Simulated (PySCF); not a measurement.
# C₃H₅B: core binding energies at several levels of theory, part 2 of 3

PySCF 2.14.0. Atoms count from 0.

## Step 6: X-ray photoelectron lines: PBE, X2C

Job settings and geometry (Å):

```
{"job": {"kind": "xps", "xc": "PBE"}, "charge": 0, "multiplicity": 1}
B     -1.337894     0.707224     0.100659
C     -0.379529    -0.528557     0.006541
C      1.050866    -0.287380    -0.062552
C      2.240771    -0.067744    -0.114829
H     -0.937501     1.843297     0.027408
H     -2.522130     0.495579     0.227714
H     -0.627509    -1.220482     0.834832
H     -0.725419    -1.084541    -0.890939
H      3.296094     0.125607    -0.162292
```

With the program's defaults for keys left out, this is: delta-SCF UKS PBE, pcX-2 on the ionised atom, pcseg-1 elsewhere, spin-free X2C.

What it wrote:

```text
ground state, core basis on atom 0 (B), 112 functions
  cycle   1  E = -141.85236241  |g| = 4.18e-01
  cycle   2  E = -141.83372176  |g| = 4.86e-01
  cycle   3  E = -141.90387249  |g| = 4.06e-02
  cycle   4  E = -141.90433185  |g| = 1.34e-02
  cycle   5  E = -141.90437353  |g| = 6.36e-03
  cycle   6  E = -141.90437745  |g| = 4.75e-03
  cycle   7  E = -141.90438341  |g| = 5.65e-04
  cycle   8  E = -141.90438437  |g| = 1.30e-04
  E(ground) = -141.90446004 Eh
hole in B 1s of atom 0
  cycle   1  E = -134.29551205  |g| = 1.16e+00
  cycle   2  E = -131.89931247  |g| = 2.16e+00
  cycle   3  E = -134.45305653  |g| = 6.15e-01
  cycle   4  E = -134.38375379  |g| = 6.42e-01
  cycle   5  E = -134.67346522  |g| = 2.19e-01
  cycle   6  E = -134.67158662  |g| = 2.57e-01
  cycle   7  E = -134.68255222  |g| = 2.11e-01
  cycle   8  E = -134.68818143  |g| = 1.95e-01
  cycle   9  E = -134.70009047  |g| = 1.56e-01
  cycle  10  E = -134.71438141  |g| = 8.79e-02
  cycle  11  E = -134.71914417  |g| = 4.50e-02
  cycle  12  E = -134.72056001  |g| = 1.89e-02
  cycle  13  E = -134.72082837  |g| = 5.74e-03
  cycle  14  E = -134.72085573  |g| = 6.42e-04
  cycle  15  E = -134.72085614  |g| = 1.20e-04
  E(ion) = -134.72099522 Eh   <S^2> = 1.0822   hole on atom = 1.000   binding energy = 195.472 eV
ground state, core basis on atom 1 (C), 112 functions
  cycle   1  E = -141.91085841  |g| = 7.21e-02
  cycle   2  E = -141.91065180  |g| = 3.15e-02
  cycle   3  E = -141.90955372  |g| = 7.19e-02
  cycle   4  E = -141.91088411  |g| = 9.98e-03
  cycle   5  E = -141.91090996  |g| = 5.51e-04
  cycle   6  E = -141.91090969  |g| = 1.54e-04
  E(ground) = -141.91093155 Eh
hole in C 1s of atom 1
  cycle   1  E = -130.68046007  |g| = 1.52e+00
  cycle   2  E = -129.59003571  |g| = 2.07e+00
  cycle   3  E = -130.91406476  |g| = 7.85e-01
  cycle   4  E = -131.03031945  |g| = 6.16e-01
  cycle   5  E = -131.22915173  |g| = 8.07e-02
  cycle   6  E = -131.23198970  |g| = 2.75e-02
  cycle   7  E = -131.23244222  |g| = 3.20e-03
  cycle   8  E = -131.23244675  |g| = 1.09e-03
  cycle   9  E = -131.23244764  |g| = 2.41e-04
  E(ion) = -131.23245475 Eh   <S^2> = 0.7596   hole on atom = 1.000   binding energy = 290.576 eV
ground state, core basis on atom 2 (C), 112 functions
  cycle   1  E = -141.91572361  |g| = 7.53e-02
  cycle   2  E = -141.91507885  |g| = 5.56e-02
  cycle   3  E = -141.91395721  |g| = 8.62e-02
  cycle   4  E = -141.91579459  |g| = 1.37e-02
  cycle   5  E = -141.91584467  |g| = 5.86e-04
  cycle   6  E = -141.91584475  |g| = 1.93e-04
  E(ground) = -141.91582612 Eh
hole in C 1s of atom 2
  cycle   1  E = -130.70565146  |g| = 1.53e+00
  cycle   2  E = -129.30130605  |g| = 2.23e+00
  cycle   3  E = -130.81443831  |g| = 9.76e-01
  cycle   4  E = -131.16061880  |g| = 4.09e-01
  cycle   5  E = -131.25081479  |g| = 1.23e-01
  cycle   6  E = -131.25977411  |g| = 3.42e-02
  cycle   7  E = -131.26030697  |g| = 1.02e-02
  cycle   8  E = -131.26036999  |g| = 2.90e-03
  cycle   9  E = -131.26038115  |g| = 1.41e-03
  cycle  10  E = -131.26038439  |g| = 6.36e-04
  cycle  11  E = -131.26038514  |g| = 2.49e-04
  E(ion) = -131.26031609 Eh   <S^2> = 0.7831   hole on atom = 1.000   binding energy = 289.951 eV
ground state, core basis on atom 3 (C), 112 functions
  cycle   1  E = -141.91491833  |g| = 7.73e-02
  cycle   2  E = -141.91282787  |g| = 9.49e-02
  cycle   3  E = -141.91344757  |g| = 8.08e-02
  cycle   4  E = -141.91513106  |g| = 2.90e-03
  cycle   5  E = -141.91513274  |g| = 5.42e-04
  cycle   6  E = -141.91513284  |g| = 1.25e-04
  E(ground) = -141.91515966 Eh
hole in C 1s of atom 3
  cycle   1  E = -130.71862383  |g| = 1.52e+00
  cycle   2  E = -129.17696330  |g| = 2.21e+00
  cycle   3  E = -131.07755901  |g| = 6.25e-01
  cycle   4  E = -131.18171863  |g| = 4.37e-01
  cycle   5  E = -131.26583105  |g| = 1.71e-01
  cycle   6  E = -131.28097994  |g| = 4.31e-02
  cycle   7  E = -131.28185142  |g| = 7.74e-03
  cycle   8  E = -131.28188859  |g| = 2.93e-03
  cycle   9  E = -131.28189669  |g| = 1.06e-03
  cycle  10  E = -131.28189938  |g| = 5.45e-04
  cycle  11  E = -131.28189921  |g| = 1.20e-04
  E(ion) = -131.28189172 Eh   <S^2> = 0.7771   hole on atom = 1.000   binding energy = 289.346 eV
```

Wall time 17 s (1 thread of Arm Neoverse N1, shared host); peak memory 0.42 GiB.

The holes in one table. −ε is the ground-state orbital energy:

| hole | stands for | environment | ΔSCF (eV) | −ε (eV) | ⟨S²⟩ |
| --- | --- | --- | --- | --- | --- |
| B1s on B0 | B0 | boron bonded to C, 2 H | 195.47 (doubtful) | 177.7 | 1.082 |
| C1s on C1 | C1 | propargylic sp3 CH2 bonded to B | 290.58 | 269.7 | 0.760 |
| C1s on C2 | C2 | alkyne carbon | 289.95 | 269.1 | 0.783 |
| C1s on C3 | C3 | terminal alkyne carbon | 289.35 | 268.8 | 0.777 |

Doubtful: the ion did not converge, its hole moved, or its ⟨S²⟩ is well above 0.75.

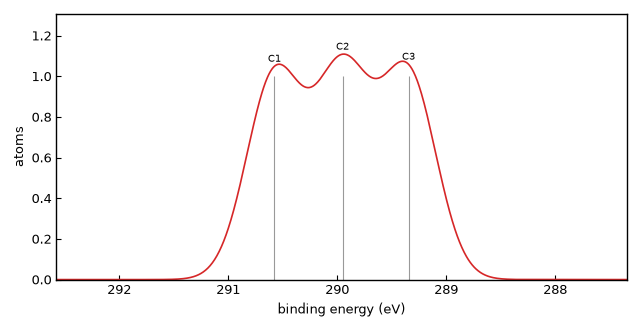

The C1s photoelectron lines, weighted by the number of atoms. Lines are broadened to a width of 0.60 eV (Gaussian).

## Step 7: Core holes by ΔSCF: HF, X2C

The job, as its differences from that of step 6:

```diff
@@ -1,2 +1,2 @@
-{"job": {"kind": "xps", "xc": "PBE"}, "charge": 0, "multiplicity": 1}
+{"job": {"kind": "xps", "xc": "HF"}, "charge": 0, "multiplicity": 1}
 B     -1.337894     0.707224     0.100659
```

Level: delta-SCF UKS HF, pcX-2 on the ionised atom, pcseg-1 elsewhere, spin-free X2C.

What it wrote:

```text
ground state, core basis on atom 0 (B), 112 functions
  cycle   1  E = -141.08393234  |g| = 3.52e-01
  cycle   2  E = -141.13240371  |g| = 1.25e-01
  cycle   3  E = -141.13665676  |g| = 6.77e-02
  cycle   4  E = -141.13797393  |g| = 1.49e-02
  cycle   5  E = -141.13803694  |g| = 3.03e-03
  cycle   6  E = -141.13804143  |g| = 7.34e-04
  cycle   7  E = -141.13804187  |g| = 2.13e-04
  E(ground) = -141.13804187 Eh
hole in B 1s of atom 0
  cycle   1  E = -133.51691592  |g| = 1.13e+00
  cycle   2  E = -133.67181177  |g| = 6.41e-01
  cycle   3  E = -133.87891034  |g| = 2.03e-01
  cycle   4  E = -133.90279289  |g| = 4.15e-02
  cycle   5  E = -133.90592640  |g| = 2.38e-02
  cycle   6  E = -133.90740887  |g| = 1.34e-02
  cycle   7  E = -133.90794840  |g| = 6.11e-03
  cycle   8  E = -133.90809267  |g| = 3.24e-03
  cycle   9  E = -133.90813321  |g| = 2.00e-03
  cycle  10  E = -133.90815211  |g| = 1.11e-03
  cycle  11  E = -133.90815713  |g| = 8.53e-04
  cycle  12  E = -133.90816078  |g| = 7.33e-04
  cycle  13  E = -133.90816556  |g| = 6.06e-04
  cycle  14  E = -133.90816989  |g| = 4.94e-04
  E(ion) = -133.90816989 Eh   <S^2> = 0.7805   hole on atom = 1.000   binding energy = 196.735 eV
ground state, core basis on atom 1 (C), 112 functions
  cycle   1  E = -141.14580406  |g| = 2.55e-02
  cycle   2  E = -141.14586983  |g| = 4.31e-03
  cycle   3  E = -141.14587303  |g| = 2.92e-03
  cycle   4  E = -141.14587522  |g| = 4.14e-04
  E(ground) = -141.14587522 Eh
hole in C 1s of atom 1
  cycle   1  E = -129.89860719  |g| = 1.49e+00
  cycle   2  E = -130.24356145  |g| = 7.59e-01
  cycle   3  E = -130.43672026  |g| = 1.42e-01
  cycle   4  E = -130.44456895  |g| = 5.44e-02
  cycle   5  E = -130.44612675  |g| = 1.59e-02
  cycle   6  E = -130.44651171  |g| = 9.04e-03
  cycle   7  E = -130.44671578  |g| = 3.87e-03
  cycle   8  E = -130.44676213  |g| = 2.50e-03
  cycle   9  E = -130.44678581  |g| = 2.30e-03
  cycle  10  E = -130.44683039  |g| = 2.06e-03
  cycle  11  E = -130.44692580  |g| = 1.43e-03
  cycle  12  E = -130.44698928  |g| = 5.10e-04
  cycle  13  E = -130.44699147  |g| = 2.36e-04
  E(ion) = -130.44699147 Eh   <S^2> = 0.8092   hole on atom = 1.000   binding energy = 291.131 eV
ground state, core basis on atom 2 (C), 112 functions
  cycle   1  E = -141.15125868  |g| = 3.00e-02
  cycle   2  E = -141.15135699  |g| = 5.25e-03
  cycle   3  E = -141.15136253  |g| = 2.83e-03
  cycle   4  E = -141.15136429  |g| = 5.50e-04
  cycle   5  E = -141.15136439  |g| = 2.12e-04
  E(ground) = -141.15136439 Eh
hole in C 1s of atom 2
  cycle   1  E = -129.91138283  |g| = 1.50e+00
  cycle   2  E = -130.11868550  |g| = 9.91e-01
  cycle   3  E = -130.44449512  |g| = 2.25e-01
  cycle   4  E = -130.46608595  |g| = 5.27e-02
  cycle   5  E = -130.46845393  |g| = 2.87e-02
  cycle   6  E = -130.47063723  |g| = 2.70e-02
  cycle   7  E = -130.47417789  |g| = 2.51e-02
  cycle   8  E = -130.48280453  |g| = 1.62e-02
  cycle   9  E = -130.48274194  |g| = 8.43e-03
  cycle  10  E = -130.48305261  |g| = 3.42e-03
  cycle  11  E = -130.48306050  |g| = 2.79e-03
  cycle  12  E = -130.48309740  |g| = 8.98e-04
  cycle  13  E = -130.48310156  |g| = 9.57e-05
  E(ion) = -130.48310156 Eh   <S^2> = 1.2796   hole on atom = 1.000   binding energy = 290.298 eV
ground state, core basis on atom 3 (C), 112 functions
  cycle   1  E = -141.14993259  |g| = 2.55e-02
  cycle   2  E = -141.14998282  |g| = 9.64e-03
  cycle   3  E = -141.15000079  |g| = 5.00e-03
  cycle   4  E = -141.15000659  |g| = 3.01e-04
  E(ground) = -141.15000659 Eh
hole in C 1s of atom 3
  cycle   1  E = -129.92490701  |g| = 1.49e+00
  cycle   2  E = -130.18471185  |g| = 9.32e-01
  cycle   3  E = -130.47095158  |g| = 1.94e-01
  cycle   4  E = -130.48736458  |g| = 5.18e-02
  cycle   5  E = -130.48943079  |g| = 2.59e-02
  cycle   6  E = -130.49154414  |g| = 2.22e-02
  cycle   7  E = -130.49513671  |g| = 1.71e-02
  cycle   8  E = -130.49775689  |g| = 8.78e-03
  cycle   9  E = -130.49791377  |g| = 1.84e-03
  cycle  10  E = -130.49792002  |g| = 7.53e-04
  cycle  11  E = -130.49792121  |g| = 2.72e-04
  E(ion) = -130.49792121 Eh   <S^2> = 1.0925   hole on atom = 1.000   binding energy = 289.858 eV
```

Run time: 12 s. Hardware: 1 thread of Arm Neoverse N1, shared host; peak memory 0.42 GiB.

Binding energies by hole, beside the orbital energy of the ground state; the difference holds orbital relaxation and, for a density functional, its self-interaction error:

| hole | stands for | environment | ΔSCF (eV) | −ε (eV) | ⟨S²⟩ |
| --- | --- | --- | --- | --- | --- |
| B1s on B0 | B0 | boron bonded to C, 2 H | 196.73 | 207.4 | 0.781 |
| C1s on C1 | C1 | propargylic sp3 CH2 bonded to B | 291.13 | 306.1 | 0.809 |
| C1s on C2 | C2 | alkyne carbon | 290.30 (doubtful) | 305.9 | 1.280 |
| C1s on C3 | C3 | terminal alkyne carbon | 289.86 (doubtful) | 305.5 | 1.092 |

Doubtful: the ion did not converge, its hole moved, or its ⟨S²⟩ is well above 0.75.

## Step 8: Core-electron binding energies: SCAN, X2C

The job, as its differences from that of step 7:

```diff
@@ -1,2 +1,2 @@
-{"job": {"kind": "xps", "xc": "HF"}, "charge": 0, "multiplicity": 1}
+{"job": {"kind": "xps", "basis": "pcX-1"}, "charge": 0, "multiplicity": 1}
 B     -1.337894     0.707224     0.100659
```

Method: delta-SCF UKS SCAN, pcX-1 on the ionised atom, pcseg-1 elsewhere, spin-free X2C.

What it wrote:

```text
ground state, core basis on atom 0 (B), 91 functions
  cycle   1  E = -141.96455689  |g| = 3.96e-01
  cycle   2  E = -141.96385933  |g| = 3.94e-01
  cycle   3  E = -142.01100576  |g| = 2.96e-02
  cycle   4  E = -142.01110281  |g| = 2.53e-02
  cycle   5  E = -142.01123956  |g| = 1.05e-02
  cycle   6  E = -142.01126938  |g| = 1.98e-03
  cycle   7  E = -142.01127218  |g| = 3.68e-04
  E(ground) = -142.01747646 Eh
hole in B 1s of atom 0
  cycle   1  E = -134.38430000  |g| = 1.14e+00
  cycle   2  E = -132.37087611  |g| = 1.94e+00
  cycle   3  E = -134.54020165  |g| = 5.96e-01
  cycle   4  E = -134.72271866  |g| = 3.34e-01
  cycle   5  E = -134.76878287  |g| = 2.25e-01
  cycle   6  E = -134.79725573  |g| = 5.25e-02
  cycle   7  E = -134.78785202  |g| = 1.23e-01
  cycle   8  E = -134.79413354  |g| = 8.59e-02
  cycle   9  E = -134.79902957  |g| = 3.32e-02
  cycle  10  E = -134.79993518  |g| = 4.41e-03
  cycle  11  E = -134.79995198  |g| = 1.89e-03
  cycle  12  E = -134.79995718  |g| = 1.88e-03
  cycle  13  E = -134.79995998  |g| = 1.50e-03
  cycle  14  E = -134.79996264  |g| = 3.51e-04
  E(ion) = -134.80603901 Eh   <S^2> = 1.2201   hole on atom = 1.000   binding energy = 196.233 eV
ground state, core basis on atom 1 (C), 91 functions
  cycle   1  E = -142.01376898  |g| = 2.88e-02
  cycle   2  E = -142.01369661  |g| = 3.07e-02
  cycle   3  E = -142.01391123  |g| = 5.83e-03
  cycle   4  E = -142.01390027  |g| = 8.38e-03
  cycle   5  E = -142.01392012  |g| = 5.01e-04
  cycle   6  E = -142.01391982  |g| = 9.82e-05
  E(ground) = -142.01887159 Eh
hole in C 1s of atom 1
  cycle   1  E = -130.75045355  |g| = 1.50e+00
  cycle   2  E = -130.04346726  |g| = 1.79e+00
  cycle   3  E = -131.07036352  |g| = 6.75e-01
  cycle   4  E = -131.17968396  |g| = 4.81e-01
  cycle   5  E = -131.30371873  |g| = 6.22e-02
  cycle   6  E = -131.30544111  |g| = 1.97e-02
  cycle   7  E = -131.30567665  |g| = 4.46e-03
  cycle   8  E = -131.30570274  |g| = 2.30e-03
  cycle   9  E = -131.30571613  |g| = 1.61e-03
  cycle  10  E = -131.30572715  |g| = 1.12e-03
  cycle  11  E = -131.30573557  |g| = 7.17e-04
  cycle  12  E = -131.30573988  |g| = 3.46e-04
  E(ion) = -131.30929275 Eh   <S^2> = 0.7692   hole on atom = 1.000   binding energy = 291.422 eV
ground state, core basis on atom 2 (C), 91 functions
  cycle   1  E = -142.01474899  |g| = 4.45e-02
  cycle   2  E = -142.01344652  |g| = 8.37e-02
  cycle   3  E = -142.01504827  |g| = 2.41e-02
  cycle   4  E = -142.01519930  |g| = 3.85e-03
  cycle   5  E = -142.01520440  |g| = 4.59e-04
  E(ground) = -142.02057948 Eh
hole in C 1s of atom 2
  cycle   1  E = -130.77172362  |g| = 1.51e+00
  cycle   2  E = -129.76199133  |g| = 1.97e+00
  cycle   3  E = -130.93353800  |g| = 9.14e-01
  cycle   4  E = -131.27192666  |g| = 3.05e-01
  cycle   5  E = -131.32503043  |g| = 8.65e-02
  cycle   6  E = -131.32988318  |g| = 2.36e-02
  cycle   7  E = -131.33050682  |g| = 1.16e-02
  cycle   8  E = -131.33087070  |g| = 8.30e-03
  cycle   9  E = -131.33115743  |g| = 4.36e-03
  cycle  10  E = -131.33121619  |g| = 2.24e-03
  cycle  11  E = -131.33122270  |g| = 9.92e-04
  cycle  12  E = -131.33122423  |g| = 3.21e-04
  E(ion) = -131.33539171 Eh   <S^2> = 0.8686   hole on atom = 1.000   binding energy = 290.759 eV
ground state, core basis on atom 3 (C), 91 functions
  cycle   1  E = -142.01512706  |g| = 6.65e-02
  cycle   2  E = -142.00739271  |g| = 1.83e-01
  cycle   3  E = -142.01619426  |g| = 6.10e-03
  cycle   4  E = -142.01620198  |g| = 3.58e-03
  cycle   5  E = -142.01620612  |g| = 4.69e-04
  E(ground) = -142.02144824 Eh
hole in C 1s of atom 3
  cycle   1  E = -130.78761059  |g| = 1.50e+00
  cycle   2  E = -129.77253107  |g| = 1.91e+00
  cycle   3  E = -131.11555475  |g| = 6.87e-01
  cycle   4  E = -131.28000741  |g| = 3.69e-01
  cycle   5  E = -131.34364054  |g| = 1.22e-01
  cycle   6  E = -131.35228146  |g| = 3.38e-02
  cycle   7  E = -131.35302185  |g| = 1.06e-02
  cycle   8  E = -131.35329670  |g| = 7.05e-03
  cycle   9  E = -131.35346865  |g| = 4.64e-03
  cycle  10  E = -131.35350536  |g| = 1.77e-03
  cycle  11  E = -131.35350848  |g| = 6.16e-04
  cycle  12  E = -131.35350934  |g| = 1.73e-04
  E(ion) = -131.35754240 Eh   <S^2> = 0.8290   hole on atom = 1.000   binding energy = 290.180 eV
```

Run time: 20 s. Hardware: 1 thread of Arm Neoverse N1, shared host; peak memory 0.42 GiB.

The holes in one table. −ε is the ground-state orbital energy:

| hole | stands for | environment | ΔSCF (eV) | −ε (eV) | ⟨S²⟩ |
| --- | --- | --- | --- | --- | --- |
| B1s on B0 | B0 | boron bonded to C, 2 H | 196.23 (doubtful) | 180.6 | 1.220 |
| C1s on C1 | C1 | propargylic sp3 CH2 bonded to B | 291.42 | 274.1 | 0.769 |
| C1s on C2 | C2 | alkyne carbon | 290.76 (doubtful) | 273.6 | 0.869 |
| C1s on C3 | C3 | terminal alkyne carbon | 290.18 | 273.2 | 0.829 |

Doubtful: the ion did not converge, its hole moved, or its ⟨S²⟩ is well above 0.75.

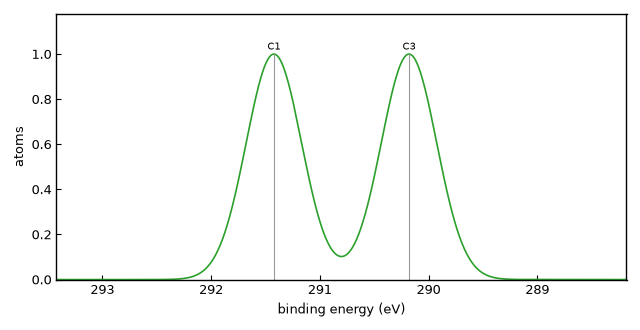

The C1s photoelectron lines, weighted by the number of atoms. Only 2 of the 3 C atoms are covered by sound results. Lines are broadened to a width of 0.60 eV (Gaussian).

## Step 9: Core-electron binding energies: SCAN, X2C

The job, as its differences from that of step 8:

```diff
@@ -1,2 +1,2 @@
-{"job": {"kind": "xps", "basis": "pcX-1"}, "charge": 0, "multiplicity": 1}
+{"job": {"kind": "xps", "basis": "def2-TZVP"}, "charge": 0, "multiplicity": 1}
 B     -1.337894     0.707224     0.100659
```

Method: delta-SCF UKS SCAN, def2-TZVP on the ionised atom, pcseg-1 elsewhere, spin-free X2C.

What it wrote:

```text
ground state, core basis on atom 0 (B), 98 functions
  cycle   1  E = -141.97613998  |g| = 4.00e-01
  cycle   2  E = -141.97522413  |g| = 3.98e-01
  cycle   3  E = -142.02337197  |g| = 3.08e-02
  cycle   4  E = -142.02346822  |g| = 2.76e-02
  cycle   5  E = -142.02363247  |g| = 1.08e-02
  cycle   6  E = -142.02366389  |g| = 1.98e-03
  cycle   7  E = -142.02366654  |g| = 4.40e-04
  E(ground) = -142.02986045 Eh
hole in B 1s of atom 0
  cycle   1  E = -134.39314690  |g| = 1.12e+00
  cycle   2  E = -132.45100915  |g| = 1.78e+00
  cycle   3  E = -134.48089871  |g| = 6.60e-01
  cycle   4  E = -134.73881103  |g| = 2.86e-01
  cycle   5  E = -134.72624791  |g| = 3.34e-01
  cycle   6  E = -134.78576276  |g| = 1.18e-01
  cycle   7  E = -134.79199801  |g| = 7.67e-02
  cycle   8  E = -134.79505207  |g| = 4.36e-02
  cycle   9  E = -134.79632196  |g| = 1.42e-02
  cycle  10  E = -134.79628334  |g| = 1.60e-02
  cycle  11  E = -134.79643643  |g| = 9.08e-03
  cycle  12  E = -134.79651098  |g| = 1.52e-03
  cycle  13  E = -134.79651315  |g| = 1.39e-03
  cycle  14  E = -134.79651579  |g| = 5.88e-04
  cycle  15  E = -134.79651591  |g| = 1.83e-04
  E(ion) = -134.80302126 Eh   <S^2> = 1.2103   hole on atom = 1.000   binding energy = 196.652 eV
ground state, core basis on atom 1 (C), 98 functions
  cycle   1  E = -142.03126147  |g| = 1.55e-02
  cycle   2  E = -142.03122710  |g| = 1.86e-02
  cycle   3  E = -142.03130300  |g| = 7.44e-03
  cycle   4  E = -142.03131365  |g| = 4.10e-03
  cycle   5  E = -142.03131676  |g| = 3.26e-04
  E(ground) = -142.03669860 Eh
hole in C 1s of atom 1
  cycle   1  E = -130.76741796  |g| = 1.47e+00
  cycle   2  E = -130.05863720  |g| = 1.69e+00
  cycle   3  E = -131.02865154  |g| = 7.31e-01
  cycle   4  E = -131.19671928  |g| = 4.60e-01
  cycle   5  E = -131.30814158  |g| = 6.16e-02
  cycle   6  E = -131.30989701  |g| = 2.00e-02
  cycle   7  E = -131.31013811  |g| = 4.72e-03
  cycle   8  E = -131.31016539  |g| = 2.47e-03
  cycle   9  E = -131.31018065  |g| = 1.66e-03
  cycle  10  E = -131.31019237  |g| = 1.15e-03
  cycle  11  E = -131.31020050  |g| = 7.38e-04
  cycle  12  E = -131.31020475  |g| = 4.01e-04
  E(ion) = -131.31386728 Eh   <S^2> = 0.7685   hole on atom = 1.000   binding energy = 291.783 eV
ground state, core basis on atom 2 (C), 98 functions
  cycle   1  E = -142.03581663  |g| = 2.10e-02
  cycle   2  E = -142.03558709  |g| = 3.63e-02
  cycle   3  E = -142.03588560  |g| = 1.22e-02
  cycle   4  E = -142.03592385  |g| = 2.93e-03
  cycle   5  E = -142.03592529  |g| = 3.18e-04
  E(ground) = -142.04192646 Eh
hole in C 1s of atom 2
  cycle   1  E = -130.79132402  |g| = 1.47e+00
  cycle   2  E = -129.82459880  |g| = 1.81e+00
  cycle   3  E = -130.86235465  |g| = 9.90e-01
  cycle   4  E = -131.29906387  |g| = 2.40e-01
  cycle   5  E = -131.33128316  |g| = 9.24e-02
  cycle   6  E = -131.33691432  |g| = 2.10e-02
  cycle   7  E = -131.33742795  |g| = 1.13e-02
  cycle   8  E = -131.33779212  |g| = 7.86e-03
  cycle   9  E = -131.33806714  |g| = 4.32e-03
  cycle  10  E = -131.33813442  |g| = 2.37e-03
  cycle  11  E = -131.33814681  |g| = 1.34e-03
  cycle  12  E = -131.33815137  |g| = 6.36e-04
  cycle  13  E = -131.33815262  |g| = 3.75e-04
  E(ion) = -131.34263893 Eh   <S^2> = 0.8643   hole on atom = 1.000   binding energy = 291.142 eV
ground state, core basis on atom 3 (C), 98 functions
  cycle   1  E = -142.03510170  |g| = 3.56e-02
  cycle   2  E = -142.03295954  |g| = 9.69e-02
  cycle   3  E = -142.03542252  |g| = 6.10e-03
  cycle   4  E = -142.03543123  |g| = 2.38e-03
  cycle   5  E = -142.03543374  |g| = 3.28e-04
  E(ground) = -142.04120961 Eh
hole in C 1s of atom 3
  cycle   1  E = -130.80521947  |g| = 1.46e+00
  cycle   2  E = -129.82741536  |g| = 1.75e+00
  cycle   3  E = -131.03989928  |g| = 7.84e-01
  cycle   4  E = -131.29955497  |g| = 3.26e-01
  cycle   5  E = -131.34737465  |g| = 1.33e-01
  cycle   6  E = -131.35767416  |g| = 3.58e-02
  cycle   7  E = -131.35846870  |g| = 1.06e-02
  cycle   8  E = -131.35876395  |g| = 7.24e-03
  cycle   9  E = -131.35895769  |g| = 5.07e-03
  cycle  10  E = -131.35900606  |g| = 2.11e-03
  cycle  11  E = -131.35901278  |g| = 7.83e-04
  cycle  12  E = -131.35901400  |g| = 2.60e-04
  E(ion) = -131.36331621 Eh   <S^2> = 0.8275   hole on atom = 1.000   binding energy = 290.560 eV
```

Wall time 24 s (1 thread of Arm Neoverse N1, shared host); peak memory 0.42 GiB.

The holes in one table. −ε is the ground-state orbital energy:

| hole | stands for | environment | ΔSCF (eV) | −ε (eV) | ⟨S²⟩ |
| --- | --- | --- | --- | --- | --- |
| B1s on B0 | B0 | boron bonded to C, 2 H | 196.65 (doubtful) | 180.7 | 1.210 |
| C1s on C1 | C1 | propargylic sp3 CH2 bonded to B | 291.78 | 274.1 | 0.768 |
| C1s on C2 | C2 | alkyne carbon | 291.14 (doubtful) | 273.6 | 0.864 |
| C1s on C3 | C3 | terminal alkyne carbon | 290.56 | 273.2 | 0.828 |

Doubtful: the ion did not converge, its hole moved, or its ⟨S²⟩ is well above 0.75.

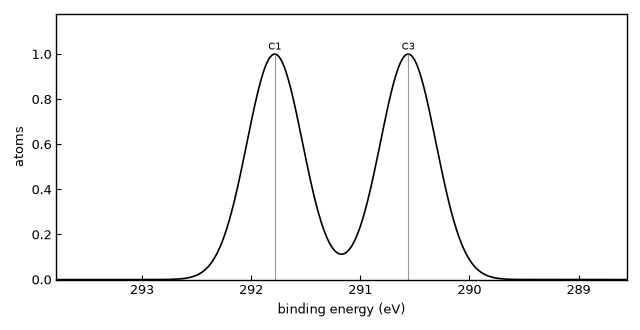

The C1s photoelectron lines, weighted by the number of atoms. Only 2 of the 3 C atoms are covered by sound results. Lines are broadened to a width of 0.60 eV (Gaussian).

(Part 2 of 3 ends here.)
